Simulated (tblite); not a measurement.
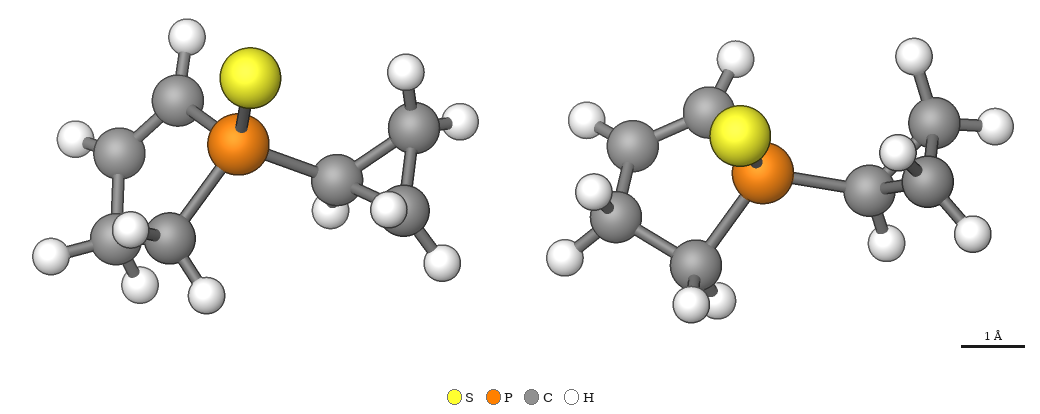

Two geometries of C7H11PS, drawn at one scale. One is the start of a relaxation, the other its converged end. Style: ball-and-stick. Shown at a tilt.

Level of theory: GFN2-xTB geometry optimisation, gas phase in tblite. 

Which geometry has the lower energy?

Answer. The left one is the relaxed one. An H atom moves most after the best rigid fit: 1.74 Å. Largest moves by element: H 1.74 Å, S 1.08 Å, C 0.77 Å, P 0.53 Å. Near-neighbour distances that change, for instance: P–S 1.706 → 1.936 Å, C–P 1.758 → 1.829 Å, C–C 1.454 → 1.499 Å, C–H 1.128 → 1.092 Å. Bond angles that change, for instance: P–C–C 96.1° → 107.0°, S–P–C 106.8° → 116.9°, C–P–C 113.0° → 105.4°. Among other motions, torsion angles change about C–C by about 65°, C–P by about 60°, C–C by about 50°. Over 122 geometry steps the energy falls by 211.1 kJ/mol.

Timing: the GFN2-xTB geometry optimisation behind this (20 atoms in its input) needed 1.1 s on one thread of Arm Neoverse V1, with a peak memory of 0.18 GiB. The host was shared with other jobs, which can slow a run.
